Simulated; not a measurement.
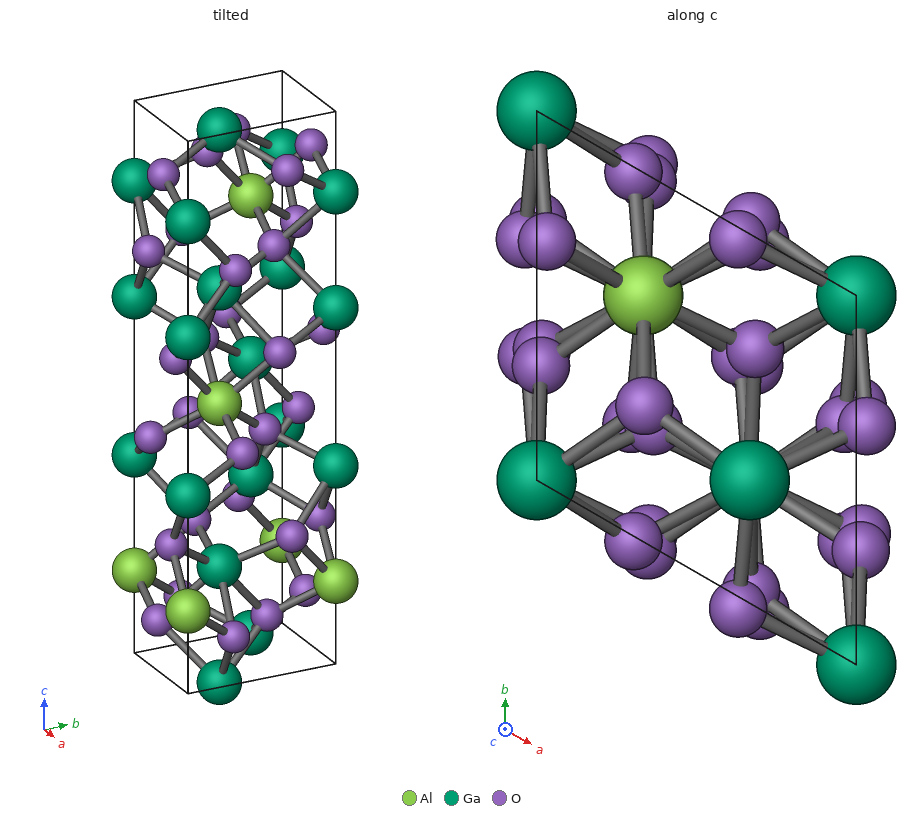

View slightly off an axis and along the c axis, drawn as a ball-and-stick model. Thin lines show the conventional unit cell, with boundary atoms drawn in all their periodic places.

AlGa3O6, space group R3 (No. 146), a = 4.93 Å, b = 4.93 Å, c = 13.33 Å, α = 90.00°, β = 90.00°, γ = 120.00°.

Method used: unnamed code, difference of finished runs, DFT, HSE06, plane waves, PAW. It ran with a 420 eV plane-wave basis.

> Does it come out as a metal, or with a gap?

An insulator at this level, with a gap of 5.27 eV.

Starting structure: a structure type filled with these elements by a generator (whether the compound takes this form wasn't checked). Earlier steps of the study may have refined or changed the cell and positions. A calculation with the program used it as input.
